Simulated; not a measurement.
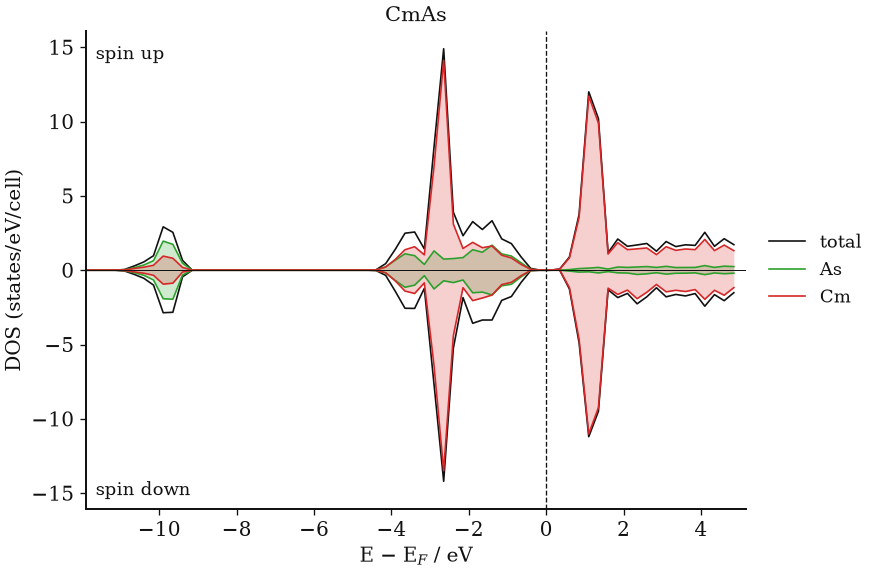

Density of states. Energies are counted from the Fermi level. The partial curves are projected on Löwdin-orthogonalised atomic shells. Spin-down states are drawn negative.

The input:

```
crystal:
  lattice:
    - [-2.900765, -0.006436, 2.934306]
    - [2.910889, -0.019628, 2.94443]
    - [-0.013192, 6.00281, -0.026064]
  atoms:
    - { symbol: Cm, position: [0.027212, 0.015514, 0.508398], spin: 7.0 }
    - { symbol: Cm, position: [0.522305, 0.561842, 0.026867], spin: -7.0 }
    - { symbol: As, position: [0.010448, 0.911209, 0.000389], spin: 0.0 }
    - { symbol: As, position: [0.548064, 0.372487, 0.482944], spin: 0.0 }
kpoints:
  mp_grid: { grid: [4, 4, 3], shift: [0.5, 0.0, 0.5] }
magnetization:
  spin_polarized: true
scf:
  occupations: { method: fermi_dirac }
  lower_state_search: "off"
  max_iter: 200
hamiltonian:
  pseudopotentials: { kind: paw }
  xc: pbe
basis:
  ecutwfc: 420
  fft_grid_basis: typed
output:
  forces: true
  stress: true
  eigenvalues: true
  bader: true
  populations: true
  elf: true
  write_potential: true
  volumetric_format: npy
  dos:
    e_range: [-12, 8]
    de: 0.05
    projected: { site_lists: { As: [As], Cm: [Cm] } }
checkpoint:
  read: saved_state
```

### Is there a gap at the Fermi level, and how wide?

There is a gap; over the k points computed it is 0.77 eV.

### How wide is the upper valence band?

The upper group of valence states starts about 3.8 eV under the valence-band top (which lies at −0.4 eV on this axis), with a gap beneath it; it holds about 26 electrons a cell.

### Which states form the band edges?

By projected weight, the top eV of the valence band is As (55 %) and Cm (45 %); the bottom eV of the conduction band is Cm almost alone.

The run may have settled in a state above the lowest, so this need not be the ground state. The atoms aren't at rest in this cell (largest force 4.2 eV/Å), so the relaxed material can differ. The cell is at 12 GPa in this functional. Spin-orbit coupling is left out, which matters for Cm.

Time and hardware: the run behind this (4 atoms in its input) took 56 s of wall time on one thread (processor not recorded). The program was a development build.
